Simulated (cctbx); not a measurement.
# Bonding in the diffraction of Li₃BrO

Li₃BrO, cubic, space group Pm3̄m (No. 221), with a = 4.014 Å. Static structure factors of the conventional cell, from a density by PBE in GPAW (a 550 eV cutoff and 5 × 5 × 5 k-points), are set against those of free spherical atoms at the same places. The geometry is the one relaxed with PBE.

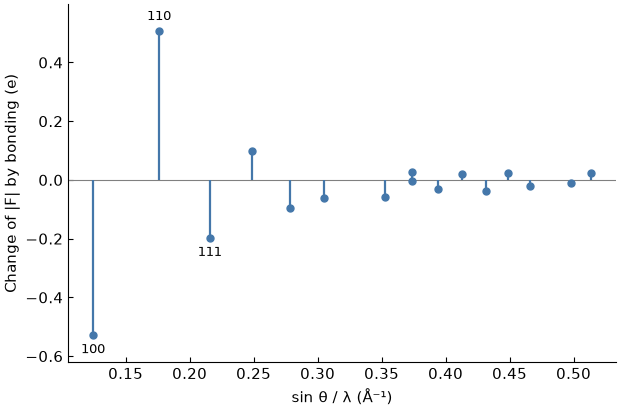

Among the reflections shown the largest change is on 100: |F| goes from 22.44 to 21.91 e, a change of −2.4 %. Past 0.35 Å⁻¹ no reflection shown changes by more than 0.06 e. Bonding rearranges the outer electrons, which are spread out and therefore scatter to small angles alone.

| reflection | d (Å) | free atoms (e) | crystal (e) | change (e) |
| --- | --- | --- | --- | --- |
| 100 | 4.014 | 22.44 | 21.91 | −0.529 |
| 110 | 2.838 | 33.04 | 33.55 | 0.506 |
| 111 | 2.318 | 26.84 | 26.64 | −0.198 |
| 200 | 2.007 | 35.36 | 35.46 | 0.097 |
| 210 | 1.795 | 18.68 | 18.58 | −0.097 |
| 211 | 1.639 | 26.20 | 26.14 | −0.060 |
| 220 | 1.419 | 29.79 | 29.73 | −0.057 |
| 221 | 1.338 | 17.00 | 17.03 | 0.028 |

The run says nothing on whether this crystal structure is the stable one.

Values given without a source come from calculations.

Wall times in the study that this comes from, which may hold more runs than are used here (Li3BrO), on shared hosts:

| program | run | level | atoms | k-mesh | cutoff | hardware | wall time |
| --- | --- | --- | --- | --- | --- | --- | --- |
| GPAW | SCF and density | PBE | 5 | 5×5×5 | 550 eV | 4 MPI ranks of Arm Neoverse V1 | 6.3 s |
| cctbx | structure factors | – | – | – | – | 1 thread of Arm Neoverse V1 | 0.32 s |

Each time is that of one step. Some steps read the files of earlier runs, which need not all be listed here.
